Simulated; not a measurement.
# Cu2Ge3Mo: a trial structure relaxed, part 4 of 4

The task: take a trial cell of Cu2Ge3Mo to zero force and stress.

DFT PBE, scalar-relativistic, plane waves, PAW. Earlier steps stand in the parts before.

**6. Final relaxation**

The end of the coarse run is made exact in the group found at a tolerance of 0.06 Å and reduced to its primitive cell.

Input file input.yaml:

```yaml
crystal:
  lattice:
    - [3.6707876669, 0.0, 0.0]
    - [0.0, 3.6707876669, 0.0]
    - [0.0, 0.0, 6.890287564]
  atoms:
    - { symbol: Cu, position: [0.0, 0.5, 0.6972832245] }
    - { symbol: Cu, position: [0.5, 0.0, 0.3027167755] }
    - { symbol: Ge, position: [0.0, 0.5, 0.3320912008] }
    - { symbol: Ge, position: [0.5, 0.0, 0.6679087992] }
    - { symbol: Ge, position: [0.5, 0.5, 0.0] }
    - { symbol: Mo, position: [0.0, 0.0, 0.0] }
basis:
  ecutwfc: 420
kpoints:
  mp_grid: { grid: [10, 10, 6] }
hamiltonian:
  xc: pbe
scf:
  occupations: { method: gaussian, width: 0.1 }
output:
  forces: true
  stress: true
  eigenvalues: true
  write_density: true
  write_potential: true
  elf: true
  volumetric_format: npy
relax:
  adjacent_minimum: "off"
  f_tol: 0.01
  max_steps: 80
  cell: { stress_tol: 0.05 }
```

On the command line:

```
$ dft run input.yaml --threads 1 --pin off --max-ram 2560MiB --backend cpu --events-out ev --progress --plain --runs-dir out
```

Log:

```text
Warning: RAYON_NUM_THREADS=1 ignored (pool sized by the plan → 1); use --threads N
Engine: dft, aarch64-unknown-linux-gnu
Pseudopotentials: kind: paw
Pseudopotential: Cu, paw, valence charge 19, recommended cutoff 420 eV (normal), Cu.paw
Pseudopotential: Ge, paw, valence charge 14, recommended cutoff 420 eV (normal), Ge.paw
Pseudopotential: Mo, paw, valence charge 14, recommended cutoff 420 eV (normal), Mo.paw
Functional definition: PBE
  parameter kappa = 0.804
  parameter beta = 0.06672455060314922
  exchange = pbe_x(kappa = kappa, mu = beta*pi^2/3)
  correlation = pbe_c(beta = beta)
Crystal: 6 atoms, lattice volume = 92.844 Å³
Basis set: ecut = 420 eV, 1807 PW (Γ), exchange–correlation on 50×50×96 points (8 copies of the dense FFT grid, shifted against one another)
Bands: 57, of which v1, the nominal top of the filled ones, is band 47 counted from 1 (46 counted from 0)
Symmetry: 8 space group operations
Space group: P-4m2 (ITA 115), of the structure as read, at distance tolerance 4.5e-5 Å
k-points: 84 of 600 (time reversal used)
Non-local potential: Cu, projectors of the file, l = 0: 3, l = 1: 2, l = 2: 3, l = 3: 1
Non-local potential: Ge, projectors of the file, l = 0: 2, l = 1: 2, l = 2: 3, l = 3: 1
Non-local potential: Mo, projectors of the file, l = 0: 3, l = 1: 2, l = 2: 2, l = 3: 1
PAW form: soft (Blöchl's): semilocal exchange-correlation on the pseudo side does not see the compensation charge
PAW one-centre angular grid: Cu, 590 points (default); XC on 64 Gauss nodes
PAW one-centre angular grid: Ge, 590 points (default); XC on 64 Gauss nodes
PAW one-centre angular grid: Mo, 590 points (default); XC on 64 Gauss nodes
Initial density: superposition of atomic densities (neutral atoms: chi_scale 0, normalization atom), corrected by the library's trained network
Initial wavefunctions: pseudopotential atomic-orbital guess
Functional: x = pbe(κ = 0.804, μ = 0.2195149727645171), c = pbe(β = 0.06672455060314922)
SCF iter   1: F=—  HF=-31090.370475 eV  |F-HF|=—  |Δ(HF+E_count)|=         —  Δρ=8.15e-3  dr2=1.74e-1  ethr=1.77e-3  ⟨swp⟩=5.8  Hψ=15630  notcnv=0  defer=53
preconditioner: auto → Kerker (q_TF=auto, 2.734 Å⁻¹)  [metal: Δε(μ)=0.013 eV  Ē_g=16.402 eV  σ=0.100 eV  W_gap=0.07  n_scr=36 (ndim 8)  ℏωp=32.2 eV  f_vac=0.000  D(μ)=4.02/eV (n_scr^D=38)]
SCF iter   2: F=—  HF=-31090.362937 eV  |F-HF|=—  |Δ(HF+E_count)|=   7.54e-3  Δρ=4.15e-3  dr2=6.04e-2  ethr=1.85e-4  ⟨swp⟩=1.0  Hψ=5544  notcnv=0  defer=59
SCF iter   3: F=—  HF=-31090.358834 eV  |F-HF|=—  |Δ(HF+E_count)|=   4.10e-3  Δρ=2.24e-3  dr2=6.36e-3  ethr=6.43e-5  ⟨swp⟩=1.3  Hψ=4567  notcnv=0  defer=59
SCF iter   4: F=—  HF=-31090.357880 eV  |F-HF|=—  |Δ(HF+E_count)|=   9.54e-4  Δρ=6.71e-4  dr2=7.51e-4  ethr=6.77e-6  ⟨swp⟩=2.0  Hψ=5655  notcnv=0  defer=59
SCF iter   5: F=—  HF=-31090.357737 eV  |F-HF|=—  |Δ(HF+E_count)|=   1.43e-4  Δρ=1.18e-4  dr2=6.01e-5  ethr=7.99e-7  ⟨swp⟩=2.0  Hψ=7367  notcnv=0  defer=59
SCF iter   6: F=—  HF=-31090.357780 eV  |F-HF|=—  |Δ(HF+E_count)|=   4.30e-5  Δρ=5.11e-5  dr2=3.51e-6  ethr=6.39e-8  ⟨swp⟩=2.1  Hψ=6113  notcnv=0  defer=59
SCF iter   7: F=—  HF=-31090.357780 eV  |F-HF|=—  |Δ(HF+E_count)|=   9.34e-8  Δρ=2.36e-5  dr2=5.63e-7  ethr=3.74e-9  ⟨swp⟩=2.0  Hψ=7507  notcnv=0  defer=59
SCF iter   8: F=—  HF=-31090.357780 eV  |F-HF|=—  |Δ(HF+E_count)|=   2.90e-7  Δρ=1.00e-5  dr2=8.71e-8  ethr=1.06e-10  ⟨swp⟩=12.4  Hψ=32467  notcnv=0
SCF iter   9: F=-31090.357780 eV  HF=-31090.357780 eV  |F-HF|=1.01e-8  |Δ(HF+E_count)|=   1.17e-8  Δρ=4.91e-6  dr2=3.71e-8  ethr=9.27e-11  ⟨swp⟩=7.9  Hψ=27480  notcnv=0
SCF 1 converged in 9 iterations: F = -31090.357780 eV  dr2 = 3.71e-8
relax step   1: F+E_penalty+E_count = -31090.35777951 eV  Δ(F+E_penalty+E_count) = +0.000e0 eV  max|allowed force component| = 2.511e-2 eV/Å  Δτ_max = 0.0000 Å  P = -0.276 GPa  Ω = 92.844 Å³  (9 SCF iters, dr2 threshold 1.00e-7 eV, accepted)
Crystal: 6 atoms, lattice volume = 92.617 Å³
Initial density: handed on by an earlier stage of this run
Initial wavefunctions: those handed on with the density
iter 1 solved again at ethr=2.96e-7 eV; its pass at ethr=3.10e-3 eV (dr2=2.78e-4 eV) is discarded
SCF iter   1: F=—  HF=-31090.358234 eV  |F-HF|=—  |Δ(HF+E_count)|=         —  Δρ=6.75e-4  dr2=3.05e-4  ethr=2.96e-7  ⟨swp⟩=2.2  Hψ=18722  notcnv=0
preconditioner: auto → Kerker (q_TF=auto, 2.735 Å⁻¹)  [metal: Δε(μ)=0.001 eV  Ē_g=16.370 eV  σ=0.100 eV  W_gap=0.01  n_scr=36 (ndim 8)  ℏωp=32.3 eV  f_vac=0.000  D(μ)=4.10/eV (n_scr^D=38)]
SCF iter   2: F=—  HF=-31090.358188 eV  |F-HF|=—  |Δ(HF+E_count)|=   4.54e-5  Δρ=2.07e-4  dr2=3.87e-5  ethr=2.96e-7  ⟨swp⟩=2.0  Hψ=5677  notcnv=0
SCF iter   3: F=—  HF=-31090.358226 eV  |F-HF|=—  |Δ(HF+E_count)|=   3.78e-5  Δρ=1.30e-4  dr2=1.89e-5  ethr=4.12e-8  ⟨swp⟩=2.0  Hψ=5756  notcnv=0
SCF iter   4: F=—  HF=-31090.358223 eV  |F-HF|=—  |Δ(HF+E_count)|=   3.01e-6  Δρ=3.80e-5  dr2=2.24e-6  ethr=2.01e-8  ⟨swp⟩=2.0  Hψ=5828  notcnv=0
iter 5 did not close the SCF: its close was put off for the readings that it lacked (scf_convergence_deferred on its scf_iter line)
SCF iter   5: F=-31090.358223 eV  HF=-31090.358223 eV  |F-HF|=1.02e-7  |Δ(HF+E_count)|=   4.02e-8  Δρ=7.08e-6  dr2=1.03e-7  ethr=2.39e-9  ⟨swp⟩=2.2  Hψ=6684  notcnv=0
SCF iter   6: F=-31090.358223 eV  HF=-31090.358223 eV  |F-HF|=4.50e-8  |Δ(HF+E_count)|=   1.53e-9  Δρ=3.72e-6  dr2=4.00e-8  ethr=1.10e-10  ⟨swp⟩=5.8  Hψ=27819  notcnv=0
SCF 2 converged in 6 iterations: F = -31090.358223 eV  dr2 = 4.00e-8
relax step   2: F+E_penalty+E_count = -31090.35822309 eV  Δ(F+E_penalty+E_count) = -4.436e-4 eV  max|allowed force component| = 2.047e-2 eV/Å  Δτ_max = 0.0029 Å  P = +0.003 GPa  Ω = 92.617 Å³  energy of the carried Pulay correction = +8.245e-5 eV  (6 SCF iters, dr2 threshold 2.85e-7 eV, accepted)
Crystal: 6 atoms, lattice volume = 92.591 Å³
iter 1 solved again at ethr=2.06e-7 eV; its pass at ethr=3.10e-3 eV (dr2=1.93e-4 eV) is discarded
SCF iter   1: F=—  HF=-31090.358338 eV  |F-HF|=—  |Δ(HF+E_count)|=         —  Δρ=4.52e-4  dr2=1.92e-4  ethr=2.06e-7  ⟨swp⟩=2.0  Hψ=18984  notcnv=0
preconditioner: auto → Kerker (q_TF=auto, 2.735 Å⁻¹)  [metal: Δε(μ)=0.004 eV  Ē_g=16.374 eV  σ=0.100 eV  W_gap=0.02  n_scr=38 (ndim 8)  ℏωp=32.3 eV  f_vac=0.000  D(μ)=4.07/eV (n_scr^D=38)]
SCF iter   2: F=—  HF=-31090.358311 eV  |F-HF|=—  |Δ(HF+E_count)|=   2.67e-5  Δρ=2.54e-4  dr2=8.12e-5  ethr=2.05e-7  ⟨swp⟩=1.0  Hψ=4788  notcnv=0
SCF iter   3: F=—  HF=-31090.358347 eV  |F-HF|=—  |Δ(HF+E_count)|=   3.54e-5  Δρ=3.92e-5  dr2=4.81e-6  ethr=8.64e-8  ⟨swp⟩=2.0  Hψ=5279  notcnv=0
SCF iter   4: F=—  HF=-31090.358340 eV  |F-HF|=—  |Δ(HF+E_count)|=   6.06e-6  Δρ=3.31e-5  dr2=9.09e-7  ethr=5.12e-9  ⟨swp⟩=2.0  Hψ=7267  notcnv=0
SCF iter   5: F=—  HF=-31090.358340 eV  |F-HF|=—  |Δ(HF+E_count)|=   4.49e-7  Δρ=7.13e-6  dr2=9.53e-8  ethr=9.67e-10  ⟨swp⟩=2.0  Hψ=7713  notcnv=0
SCF iter   6: F=-31090.358340 eV  HF=-31090.358340 eV  |F-HF|=2.06e-8  |Δ(HF+E_count)|=   1.36e-8  Δρ=4.62e-6  dr2=1.53e-8  ethr=2.79e-11  ⟨swp⟩=7.0  Hψ=26267  notcnv=0
SCF 3 converged in 6 iterations: F = -31090.358340 eV  dr2 = 1.53e-8
relax step   3: F+E_penalty+E_count = -31090.35834001 eV  Δ(F+E_penalty+E_count) = -1.169e-4 eV  max|allowed force component| = 2.624e-3 eV/Å  Δτ_max = 0.0043 Å  P = +0.010 GPa  Ω = 92.591 Å³  energy of the carried Pulay correction = +9.192e-5 eV  (6 SCF iters, dr2 threshold 2.62e-8 eV, accepted)
Initial wavefunctions: pseudopotential atomic-orbital guess (no wavefunctions were taken with the density)
iter 1 solved again at ethr=4.22e-8 eV; its pass at ethr=3.10e-3 eV (dr2=3.96e-5 eV) is discarded
SCF iter   1: F=—  HF=-31090.358209 eV  |F-HF|=—  |Δ(HF+E_count)|=         —  Δρ=6.08e-6  dr2=2.03e-8  ethr=4.22e-8  ⟨swp⟩=3.4  Hψ=28582  notcnv=0
preconditioner: auto → Kerker (q_TF=auto, 2.735 Å⁻¹)  [metal: Δε(μ)=0.005 eV  Ē_g=16.373 eV  σ=0.100 eV  W_gap=0.03  n_scr=38 (ndim 8)  ℏωp=32.3 eV  f_vac=0.000  D(μ)=4.08/eV (n_scr^D=38)]
SCF iter   2: F=—  HF=-31090.358253 eV  |F-HF|=—  |Δ(HF+E_count)|=   4.38e-5  Δρ=3.59e-6  dr2=8.24e-9  ethr=2.16e-11  ⟨swp⟩=2.9  Hψ=9330  notcnv=0
SCF iter   3: F=—  HF=-31090.358253 eV  |F-HF|=—  |Δ(HF+E_count)|=   1.03e-9  Δρ=1.62e-6  dr2=2.64e-9  ethr=8.77e-12  ⟨swp⟩=1.0  Hψ=4788  notcnv=0
SCF iter   4: F=—  HF=-31090.358253 eV  |F-HF|=—  |Δ(HF+E_count)|=  1.46e-11  Δρ=5.55e-7  dr2=4.85e-10  ethr=2.81e-12  ⟨swp⟩=2.1  Hψ=6364  notcnv=0
SCF iter   5: F=—  HF=-31090.358253 eV  |F-HF|=—  |Δ(HF+E_count)|=  2.91e-11  Δρ=2.35e-7  dr2=7.74e-11  ethr=1.00e-12  ⟨swp⟩=2.1  Hψ=7698  notcnv=0
SCF iter   6: F=-31090.358253 eV  HF=-31090.358253 eV  |F-HF|=1.46e-11  |Δ(HF+E_count)|=  7.28e-12  Δρ=1.02e-7  dr2=1.10e-11  ethr=1.00e-12  ⟨swp⟩=5.0  Hψ=19937  notcnv=0
SCF 4 converged in 6 iterations: F = -31090.358253 eV  dr2 = 1.10e-11
relax step   4: F+E_penalty+E_count = -31090.35825294 eV  Δ(F+E_penalty+E_count) = +8.706e-5 eV  max|allowed force component| = 2.636e-3 eV/Å  Δτ_max = 0.0000 Å  P = +0.011 GPa  Ω = 92.591 Å³  stress off target by 1.22e-2 GPa  SCF on the basis re-selected at this cell (its energy is not comparable with the rows above)  (6 SCF iters)
basis re-selected at this cell: Δ(F+E_penalty+E_count) = +8.706e-5 eV, ΔP = +0.001 GPa vs the last step (what re-selecting the basis moved, of the pressure what is left beyond the Pulay correction that the steps carried, after the strain that the cell walked since its last selection, with what the two solves' SCF thresholds leave and, on support functions, any second-order correction that the steps lacked; it is no measure of the basis error at this ecutwfc). This SCF's stress stands 1.22e-2 GPa from its target on what of the cell is left free (relax.cell.stress_tol is 5.00e-2 GPa) and its largest allowed force component is 2.64e-3 eV/Å (relax.f_tol is 1.00e-2 eV/Å): within both
SCF converged after 6 iterations
Free energy (F): -31090.358253 eV
Harris-Foulkes:  -31090.358253 eV  (|F-HF|=1.46e-11)
Internal energy: -31090.337873 eV  (E = F + TS)
E sigma→0 (E₀):  -31090.348063 eV
Entropy (-TS):   -0.020380 eV (-3.397 meV/atom)
Fermi energy:    14.769448 eV
--- Per-component energies (eV) ---
  E_band       = -1141.244814
  E_kinetic    = 1375.679657
  E_local      = -16202.127556  (includes V_loc(G=0)·N_el)
  E_nonlocal   = 2177.657372
  E_hartree    = 7072.580559
  E_xc         = -589.817614
  E_vxc        = -654.690792  (∫ρ·V_xc dr)
  E_paw        = -12585.043857  (= ΣΔE_a)
  E_vpaw       = -1982.926235  (= ΣTr[D̂ρ^β])
  E_aug_tail   = 0.001418  (compensation charges beyond the density's cutoff)
  E_ewald      = -12339.267852
  E_smearing   = -0.020380  (= −TS)
  E_closure    = 0.000000  (closes the sum)
  Σ components = -31090.358253   (vs F -31090.358253, Δ=0.00e0)
--- Forces (eV/Å), atoms counted from 1 ---
  atom   1  Cu     0.00000000     0.00000000    -0.00097272
  atom   2  Cu     0.00000000     0.00000000     0.00097272
  atom   3  Ge    -0.00000000     0.00000000    -0.00263595
  atom   4  Ge    -0.00000000     0.00000000     0.00263595
  atom   5  Ge    -0.00000000    -0.00000000    -0.00000000
  atom   6  Mo    -0.00000000    -0.00000000    -0.00000000
  max |Σ_I F_I| component: 4.68e-17 eV/Å
--- Stress (GPa, compression-positive) ---
        0.012226       0.000000       0.000000
        0.000000       0.012226       0.000000
        0.000000       0.000000       0.008449
  P = ⅓ Tr σ = 0.0110 GPa (0.110 kbar)
--- Band table (eV; the first three rows and the last of 84) ---
  k-point 0: bands = ["-98.2319", "-98.2319", "-55.6236", "-55.6236", "-55.6024", "-55.6021", "-55.5909", "-55.5909", "-46.3438", "-20.5554", "-20.5554", "-20.2692", "-10.1896", "-10.1465", "-10.1465", "-10.1100", "-10.0794", "-9.7273", "-9.7241", "-9.7171", "-9.7091", "-9.7083", "-9.7083", "-9.7025", "-9.7004", "-9.6859", "-9.6859", "2.3843", "5.2704", "5.5015", "10.6129", "10.7844", "11.1499", "11.2871", "11.3161", "11.3161", "11.4258", "11.4258", "11.5165", "11.6163", "12.0120", "13.3703", "13.5329", "13.5329", "13.7463", "13.7463", "14.0605", "14.6062", "16.7887", "17.1628", "17.1628", "17.2931", "18.0559", "18.0559", "19.3270", "20.1857", "20.6676"]
  k-point 1: bands = ["-98.2319", "-98.2319", "-55.6236", "-55.6236", "-55.6024", "-55.6021", "-55.5909", "-55.5909", "-46.3438", "-20.5554", "-20.5554", "-20.2692", "-10.1896", "-10.1465", "-10.1465", "-10.1100", "-10.0794", "-9.7275", "-9.7241", "-9.7171", "-9.7091", "-9.7080", "-9.7080", "-9.7022", "-9.7004", "-9.6862", "-9.6862", "2.4590", "4.5973", "6.2169", "10.6268", "10.6811", "11.1063", "11.3085", "11.3143", "11.3143", "11.4383", "11.4383", "11.5229", "11.6096", "12.0978", "13.0841", "13.3141", "13.3141", "14.0010", "14.0010", "14.0608", "14.6442", "17.0066", "17.0066", "17.0522", "17.2298", "18.1790", "18.1790", "19.3757", "20.1097", "20.7683"]
  k-point 2: bands = ["-98.2319", "-98.2319", "-55.6236", "-55.6236", "-55.6024", "-55.6021", "-55.5909", "-55.5909", "-46.3438", "-20.5554", "-20.5554", "-20.2692", "-10.1896", "-10.1466", "-10.1466", "-10.1100", "-10.0793", "-9.7280", "-9.7240", "-9.7173", "-9.7089", "-9.7074", "-9.7074", "-9.7016", "-9.7006", "-9.6868", "-9.6868", "2.6606", "3.9558", "6.9328", "10.2540", "10.8440", "11.1627", "11.3003", "11.3097", "11.3097", "11.4660", "11.4660", "11.5403", "11.5914", "12.2271", "12.5282", "13.1028", "13.1028", "14.0616", "14.2961", "14.2961", "14.6631", "16.7362", "16.7362", "17.1166", "17.7522", "18.3738", "18.3738", "19.4050", "19.5905", "20.6940"]
  k-point 83: bands = ["-98.2319", "-98.2319", "-55.6241", "-55.6240", "-55.6022", "-55.6022", "-55.5913", "-55.5912", "-46.3382", "-20.6108", "-20.6108", "-20.2573", "-10.1842", "-10.1505", "-10.1505", "-10.1075", "-10.0489", "-9.7244", "-9.7244", "-9.7220", "-9.7117", "-9.7117", "-9.7018", "-9.7017", "-9.6836", "-9.6823", "-9.6823", "5.1419", "6.4705", "6.4705", "9.9520", "10.2051", "10.2051", "10.5598", "10.7570", "10.9862", "11.6754", "11.8082", "11.8082", "11.9195", "11.9968", "11.9968", "12.2583", "12.3377", "12.3377", "12.7487", "12.7487", "13.9423", "15.2991", "15.6972", "16.3704", "16.3704", "17.1914", "17.7436", "20.0058", "20.0058", "20.4838"]
--- Relaxed structure (3 steps of the walk, 3 accepted, 1 SCFs on fresh bases) ---
  F+E_penalty+E_count = -31090.35825294 eV   max|allowed force component| = 2.636e-3 eV/Å   (the final SCF, on the basis selected at the relaxed cell)
  cell:  # Å, volume = 92.5912 Å³
    - [3.6653399324156437, 0.0, -3.122562358473102e-33]
    - [0.0, 3.6653399324156437, 0.0]
    - [-5.861235935929673e-33, 0.0, 6.891937128811452]
  atoms:
    - { symbol: Cu, position: [-1.7105694144590052e-49, 0.5, 0.6962350928415545] }
    - { symbol: Cu, position: [0.5, 0.0, 0.3037649071584456] }
    - { symbol: Ge, position: [1.1017942878261758e-33, 0.5, 0.33178181659107403] }
    - { symbol: Ge, position: [0.5, 0.0, 0.6682181834089262] }
    - { symbol: Ge, position: [0.5, 0.5, -2.62253730925587e-21] }
    - { symbol: Mo, position: [-1.0493278931677865e-33, 0.0, -2.6225373092558695e-21] }
```

It took 3.2 min on 1 thread of Arm Neoverse V2, shared host; peak memory 0.59 GiB.

Step by step:

```
step  energy from step 1 (eV/cell)  largest force component (eV/Å)  pressure (GPa)  volume (Å³)
   1                        0.0000                          0.0251           -0.28        92.84
   2                       -0.0004                          0.0205            0.00        92.62
   3                       -0.0006                          0.0026            0.01        92.59
   4                       -0.0005                          0.0026            0.01        92.59
```

Step 1 is the start. Step 4 repeats the geometry before it on a plane-wave basis chosen anew for that cell, so its energy need not be comparable with the rows above.

|  | before | after | change |
| --- | --- | --- | --- |
| a (Å) | 3.671 | 3.665 | -0.1 % |
| b (Å) | 3.671 | 3.665 | -0.1 % |
| c (Å) | 6.890 | 6.892 | 0.0 % |
| volume (Å³/atom) | 15.47 | 15.43 | -0.3 % |
| shortest distance (Å) | 2.516 | 2.512 | -0.2 % |
| space group (0.01 Å) | P-4m2 | P-4m2 | same |

Forces and stress were held to the start's 8 operations: a distortion of lower symmetry was not tested.

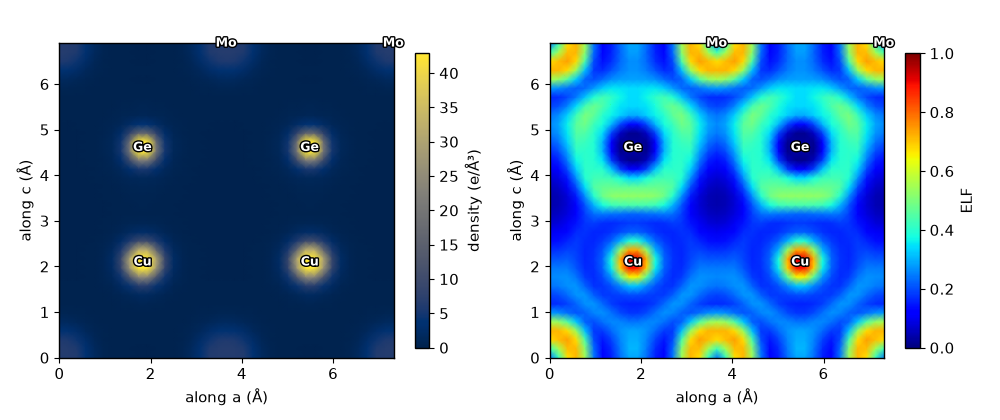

Density (left) and ELF (right) in a lattice plane of the grid's cell (edges 3.67 and 6.89 Å, at 0.000 of the third edge), which holds Cu and Ge and Mo. Only atoms in the plane are labelled; the density scale stops at 42.88 e/Å³. Both are smooth fields of the valence electrons: close to the nuclei they are not physical.

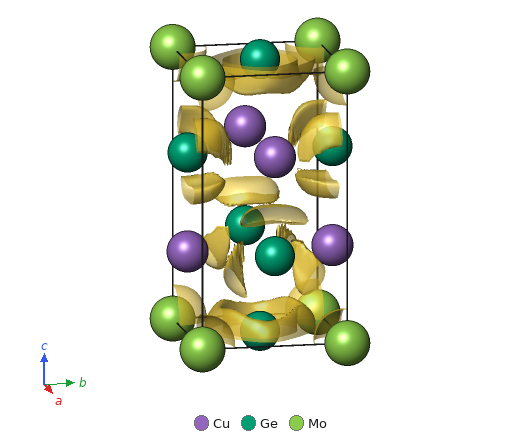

Surface of ELF = 0.45, drawn in one cell.

The highest ELF values outside the cores: 0.53 on the Ge–Cu line, 1.1 Å from Ge; 0.51 beside Ge, off the lines to its neighbours, 1.3 Å from Ge; 0.50 on the Ge–Mo line, 1.3 Å from Ge.

**7. Changed: dispersion d3bj**

Input file input.yaml:

```yaml
crystal:
  lattice:
    - [3.6653399324, 0.0, 0.0]
    - [0.0, 3.6653399324, 0.0]
    - [0.0, 0.0, 6.8919371288]
  atoms:
    - { symbol: Cu, position: [0.0, 0.5, 0.6962350928] }
    - { symbol: Cu, position: [0.5, 0.0, 0.3037649072] }
    - { symbol: Ge, position: [0.0, 0.5, 0.3317818166] }
    - { symbol: Ge, position: [0.5, 0.0, 0.6682181834] }
    - { symbol: Ge, position: [0.5, 0.5, 0.0] }
    - { symbol: Mo, position: [0.0, 0.0, 0.0] }
basis:
  ecutwfc: 420
kpoints:
  mp_grid: { grid: [10, 10, 6] }
hamiltonian:
  xc: pbe
  dispersion: d3bj
scf:
  occupations: { method: gaussian, width: 0.1 }
output:
  forces: true
  eigenvalues: true
  stress: true
```

On the command line:

```
$ dft run input.yaml --threads 1 --pin off --max-ram 2560MiB --backend cpu --events-out ev --progress --plain --runs-dir out
```

Log (excerpt; [...] marks lines left out):

```text
Warning: RAYON_NUM_THREADS=1 ignored (pool sized by the plan → 1); use --threads N
[...]
[... 5 set-up lines as earlier in the session ...]
[...]
Crystal: 6 atoms, lattice volume = 92.591 Å³
[...]
  atom   3  Ge     0.00000000     0.00000000    -0.00162525
  atom   4  Ge     0.00000000     0.00000000     0.00162525
  atom   5  Ge    -0.00000000     0.00000000     0.00000000
  atom   6  Mo     0.00000000     0.00000000     0.00000000
[...]
--- Stress (GPa, compression-positive) ---
       -5.075040       0.000000       0.000000
        0.000000      -5.075040       0.000000
        0.000000       0.000000      -5.121113
  P = ⅓ Tr σ = -5.0904 GPa (-50.904 kbar)
--- Band table (eV; the first three rows and the last of 84) ---
[...]
```

Run time: 42 s. Hardware: 1 thread of Arm Neoverse V2, shared host; peak memory 0.56 GiB.

| run | ending | energy change | pressure (GPa) | gap (eV) | force (eV/Å) | cycles | time |
| --- | --- | --- | --- | --- | --- | --- | --- |
| step 6 | converged | 0 | 0.0 | 0.00 | 0.00 | - | 3.2 min |
| variant | converged | -476.6 meV/atom (offset of the dispersion model) | -5.1 | 0.00 | 0.00 | 9 | 42 s |

Changing the dispersion term moves the energy by -476.6 meV/atom, and the pressure goes from 0.0 to -5.1 GPa. The dispersion term adds attraction between atoms and pulls the pressure down.

**8. What came out**

The summary covers parts 1 to 4. Changes of volume or cell count from the first structure of part 1.

```
                              quantity                                                                      value
symmetry at the end (tolerance 0.05 Å)                                                space group P-4m2 (No. 115)
                     conventional cell  a = 3.665 Å, b = 3.665 Å, c = 6.892 Å, α = 90.00°, β = 90.00°, γ = 90.00°
                                volume                                                              15.43 Å³/atom
              energy over the elements                                                              +0.16 eV/atom
                       gap on the mesh                                                               none (metal)
```

**Reading.** The space group P-4m2 (No. 115) is kept, and the volume per atom shrinks by 9.7 % from the first guess. The formation energy is positive, so the separate elements lie lower. No finished test with a distortion of lower symmetry is shown, so the end may be a saddle point. Other magnetic orders were not searched.
